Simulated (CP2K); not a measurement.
# C 1s spectrum of 4-carboxypyridine

4-carboxypyridine (C₆H₅NO₂) as a free molecule: its C 1s excitations, computed by linear-response time-dependent DFT in CP2K (PBE with 45 % exact exchange, aug-cc-pVDZ basis) at a relaxed geometry; the core level is corrected by the GW2X method. Each line is drawn as a Gaussian of 0.6 eV full width. Dashed lines mark the ionisation thresholds that lie within the plot.

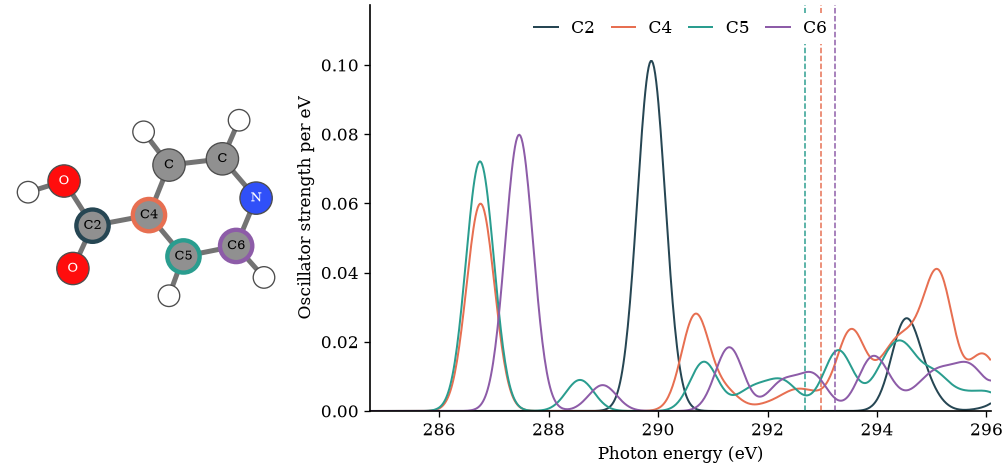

The first maxima lie at 286.7 eV for C5 (bonded to two C and H), 286.8 eV for C4 (bonded to three C), 287.5 eV for C6 (bonded to C, N and H) and 289.9 eV for C2 (bonded to C and two O). The level of C2 is the deepest: its ionisation energy, 297.0 eV, exceeds that of C5 by 4.3 eV. C5 and C6 stand for several atoms each with the same bonds; the curves are for one atom. C 1s lines computed in this way lie anywhere from about right to 2.5 eV too high, depending on the molecule; vibrations are left out. Lines above the threshold stand for a continuum and depend on the basis set.

The run (CP2K, core-level spectrum, PBEh(45%), all-electron, C6H5NO2, 14 atoms, basis aug-cc-pVDZ) took 55 s on 2 threads of Arm Neoverse V2, shared host.
